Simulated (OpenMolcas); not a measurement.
**H2O (water), step by step**

Wanted: a series of 9 runs (HF/pcseg-0, CASSCF(8,6)/pcseg-0, CASPT2(8,6)/pcseg-0, CASPT2[IPEA 0](8,6)/pcseg-0, SC-NEVPT2(8,6)/pcseg-0, PC-NEVPT2(8,6)/pcseg-0, MC-PDFT[tPBE](8,6)/pcseg-0, MRCI(8,6)/pcseg-0, and more) of H2O (water). 

The calculation is run with OpenMolcas 26.06.

### Step 1. Starting point

H2O: 3 atoms, total charge 0, spin state singlet. SMILES: `O`. The O1–H3 distance was set to 1.679 Å, away from the relaxed value. At this shape a bond of the SMILES string is far longer than usual.

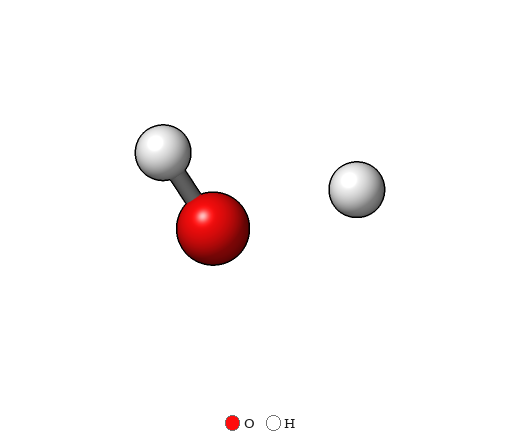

The structure, seen from a chosen angle (oxygen red, hydrogen white).

### Step 2. The energy at HF/pcseg-0 (run 1)

coord.xyz reads:

```xyz
3

O     -0.406881     0.911841    -0.115024
H      0.362319     1.260041     0.340876
H     -0.163800    -0.748600    -0.174700
```

step1.inp reads:

```
&GATEWAY
  BasLib = $CurrDir
  Coord = coord.xyz
  Basis = pcseg-0
  Group = NoSym

&SEWARD

&SCF
  PrOrbitals = 1 1
```

The basis set pcseg-0 is read from a file made from the Basis Set Exchange's data (not shown).

Command:

```bash
$ export MOLCAS_MEM=1860
$ pymolcas step1.inp > step1.log
```

The log of the run, cut to the lines that bear on the results:

```text
--- Start Module: gateway ---
[...]
--- Stop Module: gateway /rc=_RC_ALL_IS_WELL_ ---
--- Start Module: seward ---
[...]
      Basis functions           13
--- Stop Module: seward /rc=_RC_ALL_IS_WELL_ ---
--- Start Module: scf ---
[...]
       Convergence after  11 Iterations
[...]
::    Total SCF energy                                -75.6290854380
[...]
      Total spin, S                                     0.0000000000
[...]
      Total electronic charge=   10.000000
      Total            charge=   -0.000000
[...]
      Dipole Moment (debye):
      Origin of the operator (angstrom)=   -0.3502    0.8384   -0.0929
                   X=  1.9212E+00               Y= -1.0327E+00               Z=  9.1977E-01           Total=  2.3671E+00
      Quadrupole Moment (debye*angstrom):
[...]
--- Stop Module: scf /rc=_RC_ALL_IS_WELL_ ---
[...]
```

Run time: 1.6 s. Hardware: 1 thread of Arm Neoverse V1, shared host; peak memory 0.37 GiB.

### Step 3. A single-point energy at CASSCF(8,6)/pcseg-0 (run 2)

coord.xyz is that of step 2.

step2.input reads:

```
&GATEWAY
  BasLib = $CurrDir
  Coord = coord.xyz
  Basis = pcseg-0
  Group = NoSym

&SEWARD

&RASSCF
  FileOrb = $CurrDir/step1.ScfOrb
  Spin = 1
  Nactel = 8 0 0
  Inactive = 1
  Ras2 = 6
  OrbListing = Nothing
```

The basis set pcseg-0 is read from a file made from the Basis Set Exchange's data (not shown).

Command:

```bash
$ export MOLCAS_MEM=1860
$ pymolcas step2.input > step2.log
```

The log of the run, cut to the lines that bear on the results:

```text
--- Start Module: gateway ---
[...]
--- Stop Module: gateway /rc=_RC_ALL_IS_WELL_ ---
--- Start Module: seward ---
[...]
      Basis functions           13
--- Stop Module: seward /rc=_RC_ALL_IS_WELL_ ---
--- Start Module: rasscf ---
[...]
      Number of active orbitals                  6
[...]
      Spin quantum number                      0.0
[...]
      Active orbitals                            6
[...]
      Number of CSFs                           105
[...]
      Number of root(s) required                 1
[...]
      Convergence after 11 iterations
[...]
      printout of CI-coefficients larger than  0.05 for root  1
      energy=     -75.732102
      conf/sym  111111     Coeff  Weight
             1  222200  -0.93715 0.87824
             3  222020   0.32692 0.10688
            52  202202   0.09443 0.00892
      Natural orbitals and occupation numbers for root  1
      sym 1:   1.998450   1.975984   1.999203   1.779969   0.221450   0.024944
      ************************************************************************************************************************
      *                                                    Final results                                                     *
[...]
::    RASSCF root number  1 Total energy:    -75.73210190
[...]
      Total electronic charge=   10.000000
      Total            charge=   -0.000000
[...]
      Dipole Moment (debye):
      Origin of the operator (angstrom)=   -0.3502    0.8384   -0.0929
                   X=  1.6954E+00               Y= -1.7950E-01               Z=  8.9585E-01           Total=  1.9259E+00
      Quadrupole Moment (debye*angstrom):
[...]
--- Stop Module: rasscf /rc=_RC_ALL_IS_WELL_ ---
[...]
```

Run time: 1.8 s. Hardware: 1 thread of Arm Neoverse V1, shared host; peak memory 0.37 GiB.

### Step 4. A single-point energy at CASPT2(8,6)/pcseg-0 (run 3)

coord.xyz is that of step 3.

step3.input reads:

```
* H2O CASPT2

&GATEWAY
  BasLib
  $CurrDir
  Coord
  coord.xyz
  Basis
  pcseg-0
  Group
  NoSym

&SEWARD

&RASSCF
  FileOrb
  $CurrDir/step2.RasOrb
  Spin
  1
  Nactel
  8 0 0
  Inactive
  1
  Ras2
  6
  OrbListing
  Nothing

&CASPT2
  IPEA
  0.25
  Imaginary
  0.1
  Frozen
  1
```

The basis set pcseg-0 is read from a file made from the Basis Set Exchange's data (not shown).

Command:

```bash
$ export MOLCAS_MEM=1860
$ pymolcas step3.input > step3.log
```

The log of the run, cut to the lines that bear on the results:

```text
--- Start Module: gateway ---
[...]
--- Stop Module: gateway /rc=_RC_ALL_IS_WELL_ ---
[...]
      Basis functions           13
[...]
--- Start Module: rasscf ---
[...]
      Number of active orbitals                  6
[...]
      Spin quantum number                      0.0
[...]
      Active orbitals                            6
[...]
      Number of CSFs                           105
[...]
      Number of root(s) required                 1
[...]
      Convergence after  4 iterations
[...]
      printout of CI-coefficients larger than  0.05 for root  1
      energy=     -75.732102
      conf/sym  111111     Coeff  Weight
             1  222200  -0.93715 0.87824
             3  222020   0.32692 0.10688
            52  202202   0.09443 0.00892
      Natural orbitals and occupation numbers for root  1
      sym 1:   1.998450   1.975984   1.999203   1.779970   0.221449   0.024944
      ************************************************************************************************************************
      *                                                    Final results                                                     *
[...]
::    RASSCF root number  1 Total energy:    -75.73210190
[...]
      Total electronic charge=   10.000000
      Total            charge=   -0.000000
[...]
      Dipole Moment (debye):
      Origin of the operator (angstrom)=   -0.3502    0.8384   -0.0929
                   X=  1.6954E+00               Y= -1.7950E-01               Z=  8.9585E-01           Total=  1.9259E+00
      Quadrupole Moment (debye*angstrom):
[...]
--- Stop Module: rasscf /rc=_RC_ALL_IS_WELL_ ---
--- Start Module: caspt2 ---
[...]
 ###    WARNING: User changed nr of frozen orbitals.                         ###
 ###############################################################################
[...]
      E2 (Variational):          -0.0719029613
      Total energy:             -75.8040048611
[...]
      Reference weight:           0.98277
[...]
::    CASPT2 Root  1     Total energy:    -75.80400486
[...]
--- Stop Module: caspt2 /rc=_RC_ALL_IS_WELL_ ---
[...]
```

Run time: 1.7 s. Hardware: 1 thread of Arm Neoverse V1, shared host; peak memory 0.37 GiB.

Runs 4 to 8 aren't shown in full; the table further down has their settings and results.

### Step 5. The energy at MRACPF(8,6)/pcseg-0 (run 9)

coord.xyz is that of step 4.

step9.input reads:

```
&GATEWAY
BasLib=$CurrDir
Coord=coord.xyz
Basis=pcseg-0
Group=NoSym
&SEWARD
&RASSCF
FileOrb=$CurrDir/step2.RasOrb
Spin=1
Nactel=8 0 0
Inactive=1
Ras2=6
OrbListing=Nothing
&MOTRA
LumOrb
Frozen=1
&GUGA
Electrons=8
Spin=1
Inactive=0
Active=6
CIAll=1
&MRCI
ACPF
```

The basis set pcseg-0 is read from a file made from the Basis Set Exchange's data (not shown).

Command:

```bash
$ export MOLCAS_MEM=1860
$ pymolcas step9.input > step9.log
```

The log of the run, cut to the lines that bear on the results:

```text
--- Start Module: gateway ---
[...]
--- Stop Module: gateway /rc=_RC_ALL_IS_WELL_ ---
[...]
      Basis functions           13
[...]
      Number of active orbitals                  6
[...]
      Spin quantum number                      0.0
[...]
      Active orbitals                            6
[...]
      Number of CSFs                           105
[...]
      Number of root(s) required                 1
[...]
      Convergence after  4 iterations
[...]
      printout of CI-coefficients larger than  0.05 for root  1
      energy=     -75.732102
      conf/sym  111111     Coeff  Weight
             1  222200  -0.93715 0.87824
             3  222020   0.32692 0.10688
            52  202202   0.09443 0.00892
      Natural orbitals and occupation numbers for root  1
      sym 1:   1.998450   1.975984   1.999203   1.779970   0.221449   0.024944
      ************************************************************************************************************************
      *                                                    Final results                                                     *
[...]
::    RASSCF root number  1 Total energy:    -75.73210190
[...]
      Dipole Moment (debye):
      Origin of the operator (angstrom)=   -0.3502    0.8384   -0.0929
                   X=  1.6954E+00               Y= -1.7950E-01               Z=  8.9585E-01           Total=  1.9259E+00
      Quadrupole Moment (debye*angstrom):
[...]
      *** WARNING: Default frozen orbitals is overwritten by user input.
      *** Default values:   1
[...]
--- Start Module: guga ---
[...]
--- Stop Module: guga /rc=_RC_ALL_IS_WELL_ ---
--- Start Module: mrci ---
[...]
       USE THE DEFAULT ACPF G-VALUE GFAC=  0.25000000000000000
[...]
    MR ACPF CALCULATION.
[...]
            REFERENCE CI ENERGY:   -75.73210190
[...]
        ACPF CORRELATION ENERGY:    -0.07784677
                    ACPF ENERGY:   -75.80994867
[...]
      Total electronic charge=   10.000000
      Total            charge=   -0.000000
[...]
  ACPF State   1     Total energy:    -75.80994867
[...]
--- Stop Module: mrci /rc=_RC_ALL_IS_WELL_ ---
[...]
```

Wall time 2 s (1 thread of Arm Neoverse V1, shared host); peak memory 0.37 GiB.

### Step 6. The series

```tsv
run	level	active rule	inactive	energy (Eh)	dipole moment (D) of the reference	wall time
1	HF/pcseg-0	–	–	-75.629085	2.37	1.6 s
2	CASSCF(8,6)/pcseg-0	full valence	1	-75.732102	1.93	1.8 s
3	CASPT2(8,6)/pcseg-0	full valence	1	-75.804005	1.93	1.7 s
4	CASPT2[IPEA 0](8,6)/pcseg-0	full valence	1	-75.804595	1.93	1.8 s
5	SC-NEVPT2(8,6)/pcseg-0	full valence	1	-75.799494	1.93	1.8 s
6	PC-NEVPT2(8,6)/pcseg-0	full valence	1	-75.800973	1.93	1.8 s
7	MC-PDFT[tPBE](8,6)/pcseg-0	full valence	1	-75.982043	1.93	1.9 s
8	MRCI(8,6)/pcseg-0	full valence	1	-75.808755	1.93	2 s
9	MRACPF(8,6)/pcseg-0	full valence	1	-75.809949	1.93	2 s
```

### Step 7. Results

```
                                                  quantity         value
                  run 9, MRACPF(8,6)/pcseg-0: total energy  -75.80995 Eh
run 9, MRACPF(8,6)/pcseg-0: dipole moment (CASSCF density)        1.93 D
```

In words: Below the HF energy at the same shape and in the same basis (pcseg-0): CASSCF(8,6) -103.0 mEh; CASPT2(8,6) -174.9 mEh; CASPT2[IPEA 0](8,6) -175.5 mEh; SC-NEVPT2(8,6) -170.4 mEh; PC-NEVPT2(8,6) -171.9 mEh; MRCI(8,6) -179.7 mEh. Active-space methods hold only the correlation inside their space unless a perturbation or CI step follows. In run 1 a closed-shell determinant meets a far-stretched bond, which it describes badly. All runs together took 16 s, the longest 2 s.
